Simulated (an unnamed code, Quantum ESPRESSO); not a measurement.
# 1T-CaF2, 1 layer: the gap on the mesh at a withheld member of a series

Method. Quantum ESPRESSO 7.5, PBE, SG15 norm-conserving. Cell and atoms are relaxed under PBE (GBRV files) and held. Screened hybrids with norm-conserving files, screening 0.106 per bohr, fixed occupations, a 9×9×1 mesh with exchange on 3×3×1 q points. Levels count from the potential in the middle of the vacuum. The series steps the share of short-range exact exchange (0.25 is HSE06, 0 is PBE).

```tsv
share of short-range exact exchange	gap on the mesh (eV)
0	7.113
0.1	7.879
0.2	8.654
0.25	9.044
0.3	9.436
0.4	10.224
```

To predict: What is the gap on the mesh at 0.15?

**Fit.** The rows at 0.1 and 0.2 give a slope of (8.654 − (7.879))/(0.2 − (0.1)) = 7.75, so a straight line gives 8.266 eV. A parabola through these and the row at 0 gives 8.265 eV.

**The withheld run.** 8.265 eV. The line misses by +0.001 and the parabola by 0.000 eV. Both misses are under 5 % of the step from the nearer row.

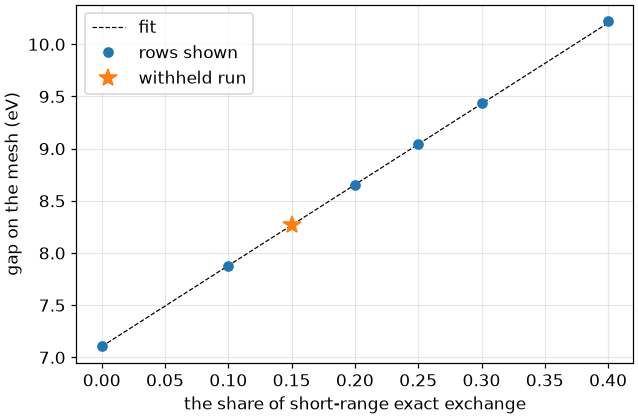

The rows shown, the fit and the withheld run.

Caveats: Gaps are those of the mesh; no spin-orbit coupling; the q mesh was not tested; the geometry stays that of PBE.

Wall times in the study that this comes from, which may hold more runs than are used here (CaF2, 3 atoms), all on 4 MPI ranks of Arm Neoverse V1, shared host:

| program | run | level | k-mesh | cutoff | runs | wall time |
| --- | --- | --- | --- | --- | --- | --- |
| Quantum ESPRESSO's pw.x | SCF | PBE | 9×9×1 | 60 Ry | 1 | 11 s |
| Quantum ESPRESSO's pp.x | post-processing | PBE | – | – | 1 | 0.78 s |
| Quantum ESPRESSO's pw.x | SCF | screened hybrid | 9×9×1 | 60 Ry | 5 | 44 to 64 s each |
| Quantum ESPRESSO's pp.x | post-processing | screened hybrid | – | – | 5 | 0.74 to 0.75 s each |
| Quantum ESPRESSO's pw.x | SCF | HSE06 | 9×9×1 | 60 Ry | 1 | 55 s |
| Quantum ESPRESSO's pp.x | post-processing | HSE06 | – | – | 1 | 0.74 s |

Each time is that of one step. Some steps read the files of earlier runs, which need not all be listed here.

[Logs are printed without paths, hosts, clocks, repeated set-up lines and the standing remarks that a program may print on its own settings, such as how far it seeks lower states.]
